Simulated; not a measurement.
# CHClFGeN (charge −1): geometry relaxation

CHClFGeN, charge −1, multiplicity 2, computed with B3LYP/def2-SVP, UKS.

The geometry comes from this level: PBE0-D4/def2-TZVP. Figures and captions count atoms from 1; the log counts them from 0 in places.

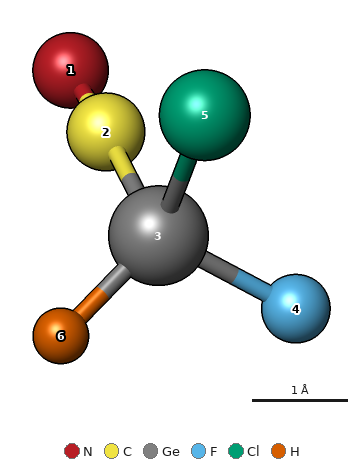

The structure as given in the input (ball-and-stick view, seen at an oblique angle; atoms are numbered from 1 in the order of the input). Sticks mark near contacts.

### The input
```yaml
crystal:
  periodic: [false, false, false]
  atoms:
    - {symbol: "N", position_ang: [-1.036900, -2.307000, 0.030700]}
    - {symbol: C, position_ang: [-0.544000, -1.267300, 0.040100]}
    - {symbol: Ge, position_ang: [0.237100, 0.477900, 0.107700]}
    - {symbol: F, position_ang: [1.896000, 0.253800, -0.276600]}
    - {symbol: Cl, position_ang: [-0.627600, 1.648100, -1.423900]}
    - {symbol: H, position_ang: [0.117300, 1.130400, 1.475800]}
basis:
  gaussian: {orbitals: def2-SVP}
relax: {}
total_charge: -1
hamiltonian: {xc: {name: B3LYP}}
magnetization: {spin_polarized: true, initial_magnetization: 1}
```

Launched with:
```bash
dft run run.yaml --threads 1 --pin off --max-ram 3480MiB --events-out events.jsonl --progress --plain --runs-dir runs
```

### Log
```
The last accepted step is kept in runs//last_step.txt (removed where the run ends without a failure and the disk answers)
Functional definition: B3LYP
  name "B3LYP"
  parameter a0 = 0.2
  parameter ax = 0.72
  parameter ac = 0.81
  exchange = (1 - a0 - ax)*slater_x + ax*b88_x + a0*exact_x
  correlation = (1 - ac)*vwn_rpa_c + ac*lyp_c
1022 factors; integrals over basis functions are off by at most 3.0e-4 eV
mean field evaluation 1: about -74281.2872 eV, gradient 3.6e1 eV
mean field evaluation 2: about -74190.6404 eV, gradient 1.2e2 eV
mean field evaluation 4: about -74287.3143 eV, gradient 1.2e1 eV
mean field evaluation 8: about -74287.9130 eV, gradient 6.0e-1 eV
mean field evaluation 16: about -74287.9203 eV, gradient 2.2e-2 eV
mean field evaluation 32: about -74287.9205 eV, gradient 4.6e-5 eV
mean field -74287.92045656 eV, -2730.0307226176 hartree, gradient 6.2e-7 eV, S^2 0.753502; 5 other end points of the search recorded, 0 dependent functions left out
the calculation of the forces begins
reference -74287.92068780 eV, -2730.0307311155 hartree; 37, 36 occupied and 60, 61 virtual orbitals, 1022 factors
relax step   1: F+E_penalty+E_count = -74287.92045656 eV  Δ(F+E_penalty+E_count) = +0.000e0 eV  max|allowed force component| = 4.803e0 eV/Å  Δτ_max = 0.0000 Å  (132 SCF iters, accepted)
these checks for a lower state are left out or cut short: starts, cluster_reference, orbital_swaps, neighbouring_geometries, increment
1023 factors; integrals over basis functions are off by at most 3.5e-4 eV
mean field -74288.73549211 eV, -2730.0606746216 hartree, gradient 2.0e-5 eV, S^2 0.754978; 0 other end points of the search recorded, 0 dependent functions left out
[... from here on the field's lines of each further geometry are left out, up to the last ...]
relax step   2: F+E_penalty+E_count = -74288.73549211 eV  Δ(F+E_penalty+E_count) = -8.150e-1 eV  max|allowed force component| = 1.027e0 eV/Å  Δτ_max = 0.1951 Å  (45 SCF iters, accepted)
relax step   3: F+E_penalty+E_count = -74289.11375210 eV  Δ(F+E_penalty+E_count) = -3.783e-1 eV  max|allowed force component| = 3.716e0 eV/Å  Δτ_max = 0.1968 Å  (46 SCF iters, accepted)
relax step   4: F+E_penalty+E_count = -74289.46250108 eV  Δ(F+E_penalty+E_count) = -3.487e-1 eV  max|allowed force component| = 3.008e0 eV/Å  Δτ_max = 0.1974 Å  (40 SCF iters, accepted)
relax step   5: F+E_penalty+E_count = -74289.56049965 eV  Δ(F+E_penalty+E_count) = -9.800e-2 eV  max|allowed force component| = 1.024e0 eV/Å  Δτ_max = 0.1285 Å  (40 SCF iters, accepted)
relax step   6: F+E_penalty+E_count = -74289.60289463 eV  Δ(F+E_penalty+E_count) = -4.239e-2 eV  max|allowed force component| = 4.655e-1 eV/Å  Δτ_max = 0.0597 Å  (38 SCF iters, accepted)
relax step   7: F+E_penalty+E_count = -74289.64552589 eV  Δ(F+E_penalty+E_count) = -4.263e-2 eV  max|allowed force component| = 3.083e-1 eV/Å  Δτ_max = 0.1451 Å  (39 SCF iters, accepted)
relax step   8: F+E_penalty+E_count = -74289.70112342 eV  Δ(F+E_penalty+E_count) = -5.560e-2 eV  max|allowed force component| = 3.381e-1 eV/Å  Δτ_max = 0.1952 Å  (38 SCF iters, accepted)
relax step   9: F+E_penalty+E_count = -74289.72668309 eV  Δ(F+E_penalty+E_count) = -2.556e-2 eV  max|allowed force component| = 3.985e-1 eV/Å  Δτ_max = 0.1960 Å  (38 SCF iters, accepted)
relax step  10: F+E_penalty+E_count = -74289.72799807 eV  Δ(F+E_penalty+E_count) = -1.315e-3 eV  max|allowed force component| = 2.686e-1 eV/Å  Δτ_max = 0.0356 Å  (38 SCF iters, accepted)
relax step  11: F+E_penalty+E_count = -74289.73350646 eV  Δ(F+E_penalty+E_count) = -5.508e-3 eV  max|allowed force component| = 1.084e-1 eV/Å  Δτ_max = 0.0368 Å  (39 SCF iters, accepted)
relax step  12: F+E_penalty+E_count = -74289.73451018 eV  Δ(F+E_penalty+E_count) = -1.004e-3 eV  max|allowed force component| = 7.357e-2 eV/Å  Δτ_max = 0.0187 Å  (39 SCF iters, accepted)
relax step  13: F+E_penalty+E_count = -74289.73478631 eV  Δ(F+E_penalty+E_count) = -2.761e-4 eV  max|allowed force component| = 1.642e-2 eV/Å  Δτ_max = 0.0112 Å  (32 SCF iters, accepted)
relax step  14: F+E_penalty+E_count = -74289.73479730 eV  Δ(F+E_penalty+E_count) = -1.100e-5 eV  max|allowed force component| = 3.619e-2 eV/Å  Δτ_max = 0.0032 Å  (31 SCF iters, accepted)
the calculation of the forces begins
reference -74289.73506047 eV, -2730.0974080812 hartree; 37, 36 occupied and 60, 61 virtual orbitals, 1022 factors
relax step  15: F+E_penalty+E_count = -74289.73483053 eV  Δ(F+E_penalty+E_count) = -3.323e-5 eV  max|allowed force component| = 3.243e-3 eV/Å  Δτ_max = 0.0033 Å  (31 SCF iters, accepted)
1022 factors; integrals over basis functions are off by at most 4.2e-4 eV
mean field evaluation 160: about -74289.7348 eV, gradient 9.1e-2 eV
```

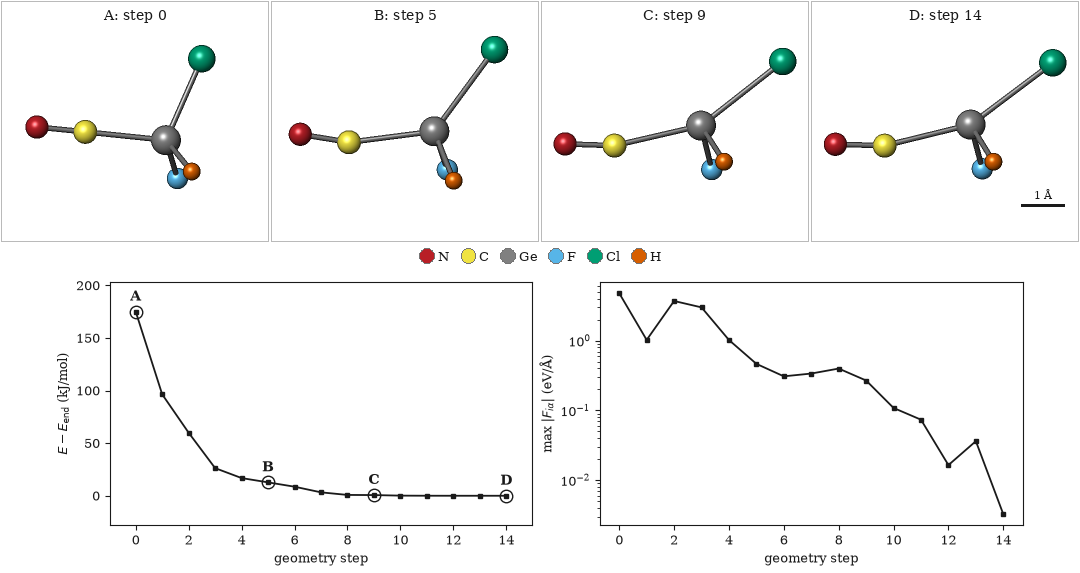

Frames of the relaxation (ball-and-stick view, seen at a tilt) above the curves, on which the letters mark them (the first geometry is step 0 here and step 1 in the log).

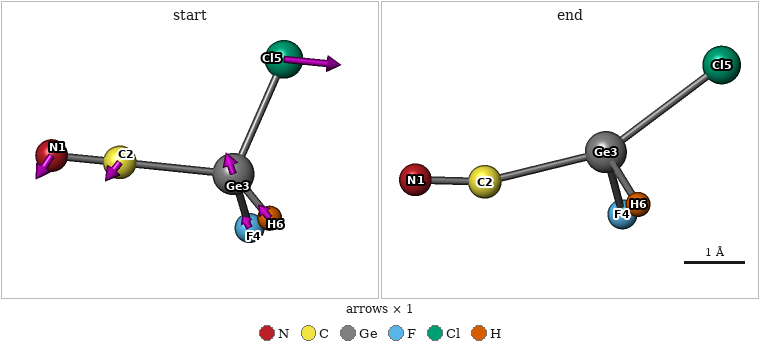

Before (left) and after (right) the relaxation, at one scale (ball-and-stick view, seen at a tilt). The pink arrows give the displacements, at true length. Over 14 geometry steps the energy falls by 175.1 kJ/mol. Largest force component: 4.8 eV/Å at the start, 0.0032 eV/Å at the end. The largest move after the best rigid fit is that of Cl5, 0.97 Å. By element the largest moves are Cl 0.97 Å, N 0.49 Å, C 0.41 Å, Ge 0.39 Å, H 0.30 Å, F 0.26 Å. Distances before and after: Ge3–Cl5 2.113 → 2.448 Å, C2–Ge3 1.913 → 2.091 Å, Ge3–F4 1.718 → 1.781 Å, Ge3–H6 1.520 → 1.573 Å. Among the angles that change: C2–Ge3–Cl5 108.2° → 156.8°, C2–Ge3–H6 113.0° → 97.3°, N1–C2–Ge3 178.0° → 164.6°. (Atoms are counted from 1 in the order of the input.)

```
mean field -74289.73483053 eV, -2730.0973996313 hartree, gradient 2.7e-5 eV, S^2 0.752825; 1 other end points of the search recorded, 0 dependent functions left out
the calculation of the forces begins
reference -74289.73506047 eV, -2730.0974080812 hartree; 37, 36 occupied and 60, 61 virtual orbitals, 1022 factors
Total energy: -74289.73506047 eV, -2730.0974080812 hartree
Atom 0 at    -0.895935    -2.628609     0.433853 Å, force    -0.001373    -0.000621    -0.002258 eV/Å
Atom 1 at    -0.430350    -1.560347     0.337062 Å, force     0.002564    -0.001710     0.003021 eV/Å
Atom 2 at    -0.040344     0.430950    -0.168853 Å, force    -0.003243    -0.000721     0.001569 eV/Å
Atom 3 at     1.694604     0.175017    -0.480337 Å, force    -0.000737     0.000599     0.001157 eV/Å
Atom 4 at    -0.228705     2.503123    -1.459323 Å, force     0.000619     0.002092    -0.001449 eV/Å
Atom 5 at    -0.057370     1.015766     1.291398 Å, force     0.002171     0.000362    -0.002040 eV/Å
Dipole moment:     0.002014     0.414620     0.034066 e Å
```

### Trajectory as extended XYZ (Å, eV, eV/Å), 15 frames, from step=1 to step=15
```
6
Properties=species:S:1:pos:R:3:forces:R:3 step=1 energy=-74287.92046
N    -1.0369   -2.3070    0.0307   -2.2961  -4.3273  -0.0951
C    -0.5440   -1.2673    0.0401    2.8029   4.8027   0.3407
Ge    0.2371    0.4779    0.1077   -2.9552  -2.6759   2.4927
F     1.8960    0.2538   -0.2766    2.1388   0.4626  -0.9785
Cl   -0.6276    1.6481   -1.4239   -0.1159   1.5509  -1.9903
H     0.1173    1.1304    1.4758    0.4256   0.1869   0.2306
6
Properties=species:S:1:pos:R:3:forces:R:3 step=2 energy=-74288.73549
N    -1.0820   -2.4015    0.0415   -0.1312   0.5809  -0.1112
C    -0.5559   -1.3336    0.0893    0.7573  -0.8506   0.5506
Ge    0.1525    0.4045    0.1842   -0.8876  -0.2305   0.1365
F     1.8431    0.4121   -0.3777    0.0343  -0.1142   0.1477
Cl   -0.4804    1.7246   -1.5206   -0.1360   0.8742  -1.0272
H     0.1646    1.1298    1.5371    0.3632  -0.2597   0.3036
6
Properties=species:S:1:pos:R:3:forces:R:3 step=3 energy=-74289.11375
N    -1.0620   -2.4407    0.0858    0.7021   2.3116  -0.0556
C    -0.5297   -1.3655    0.1354   -0.3455  -3.7156   0.4273
Ge    0.0564    0.4141    0.1615    0.0901   1.7052  -0.5160
F     1.7878    0.4237   -0.3532   -0.5521  -0.4139   0.3079
Cl   -0.4392    1.8615   -1.6558   -0.0745   0.4269  -0.4701
H     0.2286    1.0429    1.5801    0.1799  -0.3141   0.3065
6
Properties=species:S:1:pos:R:3:forces:R:3 step=4 energy=-74289.46250
N    -1.0250   -2.4573    0.1196    0.8482   1.8474   0.0749
C    -0.4792   -1.4031    0.1876   -0.8654  -3.0083   0.1278
Ge   -0.0308    0.4727    0.1244    0.8787   1.5105  -0.1419
F     1.7248    0.3698   -0.3170   -0.6306  -0.2012   0.0557
Cl   -0.4279    2.0022   -1.7939   -0.0201   0.0589  -0.0144
H     0.2799    0.9516    1.6332   -0.2109  -0.2072  -0.1021
6
Properties=species:S:1:pos:R:3:forces:R:3 step=5 energy=-74289.56050
N    -0.9802   -2.4498    0.1668   -0.4057  -1.0241  -0.0018
C    -0.4275   -1.4329    0.2444    0.1327   0.7286  -0.0197
Ge   -0.0509    0.5407    0.0819    0.8137   0.0472   0.2627
F     1.6817    0.2912   -0.3544   -0.3782   0.1714   0.0017
Cl   -0.4102    2.1168   -1.8493    0.0113  -0.0165   0.1386
H     0.2290    0.8699    1.6644   -0.1737   0.0934  -0.3815
6
Properties=species:S:1:pos:R:3:forces:R:3 step=6 energy=-74289.60290
N    -0.9909   -2.4865    0.1809   -0.0525  -0.1763   0.0129
C    -0.4512   -1.4531    0.2455    0.0157  -0.0110   0.0495
Ge   -0.0287    0.5208    0.0779    0.4655   0.0819  -0.0932
F     1.7021    0.3100   -0.3687   -0.3742   0.0184   0.0857
Cl   -0.3972    2.1356   -1.8065    0.0097   0.0497   0.0913
H     0.2078    0.9091    1.6247   -0.0642   0.0373  -0.1463
6
Properties=species:S:1:pos:R:3:forces:R:3 step=7 energy=-74289.64553
N    -0.9724   -2.5502    0.2454    0.1009   0.2806  -0.0200
C    -0.4615   -1.4957    0.2679    0.0046  -0.3052   0.1436
Ge   -0.0179    0.4958    0.0230    0.0655  -0.0691  -0.3083
F     1.7094    0.2770   -0.3893   -0.1912  -0.0386   0.0469
Cl   -0.3629    2.2511   -1.7256    0.0390   0.0735   0.1048
H     0.1472    0.9578    1.5325   -0.0188   0.0588   0.0331
6
Properties=species:S:1:pos:R:3:forces:R:3 step=8 energy=-74289.70112
N    -0.9356   -2.6129    0.3292    0.1195   0.3381  -0.0253
C    -0.4558   -1.5434    0.3112   -0.0240  -0.2541   0.1109
Ge   -0.0263    0.4616   -0.0639   -0.1215  -0.0105  -0.2223
F     1.6989    0.2247   -0.4243    0.0400  -0.0605  -0.0185
Cl   -0.3040    2.4017   -1.6162    0.0345  -0.0428   0.1615
H     0.0648    1.0042    1.4178   -0.0485   0.0298  -0.0062
6
Properties=species:S:1:pos:R:3:forces:R:3 step=9 energy=-74289.72668
N    -0.8947   -2.6482    0.4083    0.1476   0.3985   0.0053
C    -0.4489   -1.5646    0.3559   -0.1242  -0.3214  -0.0306
Ge   -0.0236    0.4238   -0.1675   -0.2337   0.1512   0.0861
F     1.7043    0.1538   -0.4547    0.1974  -0.0131  -0.0655
Cl   -0.2605    2.5278   -1.4727    0.0368  -0.1486   0.0654
H    -0.0348    1.0433    1.2845   -0.0240  -0.0666  -0.0607
6
Properties=species:S:1:pos:R:3:forces:R:3 step=10 energy=-74289.72800
N    -0.8999   -2.6347    0.4204    0.0238   0.0973  -0.0135
C    -0.4394   -1.5619    0.3415    0.0233  -0.0137   0.0283
Ge   -0.0131    0.4338   -0.1605   -0.2686  -0.0115   0.0020
F     1.7131    0.1531   -0.4804    0.0684   0.0531   0.0543
Cl   -0.2556    2.5118   -1.4708    0.0502  -0.0520   0.0450
H    -0.0632    1.0338    1.3036    0.1029  -0.0732  -0.1160
6
Properties=species:S:1:pos:R:3:forces:R:3 step=11 energy=-74289.73351
N    -0.8997   -2.6324    0.4278    0.0325   0.1084  -0.0099
C    -0.4380   -1.5607    0.3394    0.0065  -0.0987   0.0057
Ge   -0.0359    0.4291   -0.1616   -0.0562   0.0891   0.0184
F     1.6980    0.1866   -0.4821    0.0114  -0.0419   0.0237
Cl   -0.2312    2.5015   -1.4753   -0.0051  -0.0360   0.0360
H    -0.0512    1.0119    1.3056    0.0109  -0.0210  -0.0740
6
Properties=species:S:1:pos:R:3:forces:R:3 step=12 energy=-74289.73451
N    -0.8963   -2.6260    0.4320    0.0216   0.0509  -0.0062
C    -0.4313   -1.5569    0.3356   -0.0333  -0.0736   0.0069
Ge   -0.0388    0.4311   -0.1694   -0.0023   0.0033   0.0104
F     1.6967    0.1710   -0.4718    0.0159   0.0137  -0.0245
Cl   -0.2368    2.5052   -1.4646    0.0109  -0.0127   0.0087
H    -0.0514    1.0114    1.2919   -0.0129   0.0183   0.0046
6
Properties=species:S:1:pos:R:3:forces:R:3 step=13 energy=-74289.73479
N    -0.8957   -2.6298    0.4357    0.0016   0.0079  -0.0060
C    -0.4306   -1.5616    0.3359    0.0009  -0.0089   0.0118
Ge   -0.0407    0.4294   -0.1695    0.0045   0.0164  -0.0128
F     1.6948    0.1747   -0.4798   -0.0050  -0.0027   0.0001
Cl   -0.2283    2.5053   -1.4572   -0.0002  -0.0054  -0.0010
H    -0.0575    1.0178    1.2887   -0.0017  -0.0073   0.0079
6
Properties=species:S:1:pos:R:3:forces:R:3 step=14 energy=-74289.73480
N    -0.8962   -2.6309    0.4335   -0.0081  -0.0193   0.0024
C    -0.4308   -1.5625    0.3390    0.0112   0.0362  -0.0085
Ge   -0.0407    0.4312   -0.1697    0.0033  -0.0134   0.0005
F     1.6945    0.1754   -0.4800   -0.0035  -0.0013  -0.0011
Cl   -0.2282    2.5047   -1.4580   -0.0007  -0.0029  -0.0014
H    -0.0567    1.0179    1.2890   -0.0023   0.0007   0.0080
6
Properties=species:S:1:pos:R:3:forces:R:3 step=15 energy=-74289.73483
N    -0.8959   -2.6286    0.4339   -0.0014  -0.0006  -0.0023
C    -0.4304   -1.5603    0.3371    0.0026  -0.0017   0.0030
Ge   -0.0403    0.4309   -0.1689   -0.0032  -0.0007   0.0016
F     1.6946    0.1750   -0.4803   -0.0007   0.0006   0.0012
Cl   -0.2287    2.5031   -1.4593    0.0006   0.0021  -0.0014
H    -0.0574    1.0158    1.2914    0.0022   0.0004  -0.0020
```

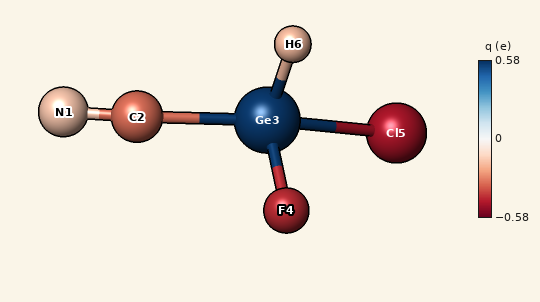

Mulliken charges, as the colour of each atom (ball-and-stick view, seen at an oblique angle; atoms are numbered from 1 in the order of the input). By element: N −0.16, C −0.32, Ge +0.56, F −0.43, Cl −0.47 and H −0.18 e.

### Results in brief

```tsv
quantity	value
outcome	converged
total energy	−2730.097408 hartree
basis functions	97
largest force	0.004 eV/Å
⟨S²⟩	0.753
SCF solution under orbital rotations	stable
hardware	1 thread of Arm Neoverse V2, 24 GiB of memory available, shared host
wall time	1.9 min
peak memory	0.34 GiB
```
